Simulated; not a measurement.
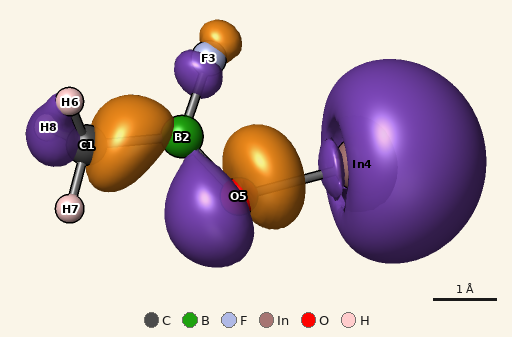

*CH3BFInO. The HOMO at ±0.1 Å⁻³ᐟ² (orange and purple are the two phases), seen at a tilt.*

Geometry: PBE0-D3(BJ)/def2-SVP; core potentials replace the inner electrons of In.

Theory: isolated molecule in a Gaussian basis; Kohn-Sham density functional theory, functional PBE0.

```xyz
8

C    -0.8897   -0.4251    0.8481
B    -0.6630    0.4878   -0.4124
F    -0.0481    1.7027   -0.1822
In   -0.5478    1.6725   -3.1269
O    -0.9990    0.2146   -1.6642
H     0.0709   -0.6419    1.3437
H    -1.3774   -1.3748    0.5912
H    -1.5073    0.0995    1.5957
```

Q: Describe this orbital and give its energy.

A: It lies mainly on In4 (about 55 %), O5 (about 30 %) and C1 (about 5 %). Its energy is −7.13 eV.

Time and hardware: the run behind this (8 atoms in its input) took 9.9 s on 2 threads of Arm Neoverse V1. The host was shared, and the program was a development build.
